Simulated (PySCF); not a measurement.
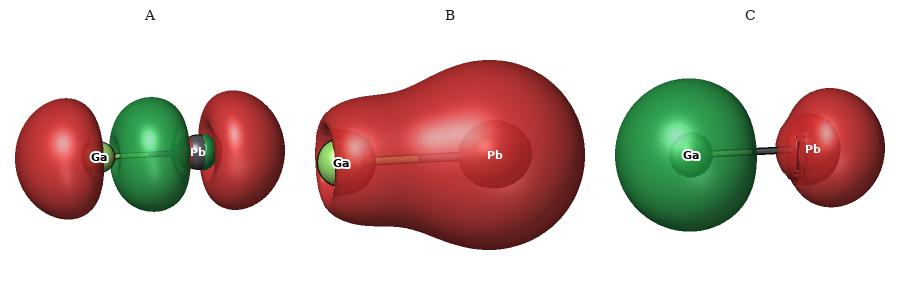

Figure 1: GaPb (quartet). Three frontier β-spin orbitals, each drawn at the value that holds 80 % of its norm (green and red are the two phases), in no order; of a degenerate pair one member is drawn.

Core potentials replace the inner electrons of Pb.

All numbers below come from PBE0/cc-pVDZ(-PP), non-relativistic Hamiltonian with scalar-relativistic core potentials where named, at a bond length of 2.743 Å in PySCF.

> Label each orbital by symmetry, say whether it is occupied, and order them by energy.

Orbital B: σ, occupied in this spin, −12.51 eV; mainly on Pb (80 %).
Orbital C: σ, occupied in this spin, −9.03 eV; mainly on Ga (80 %).
Orbital A: σ, empty in this spin, −2.49 eV; shared between the atoms (Ga 50 %, Pb 50 %).
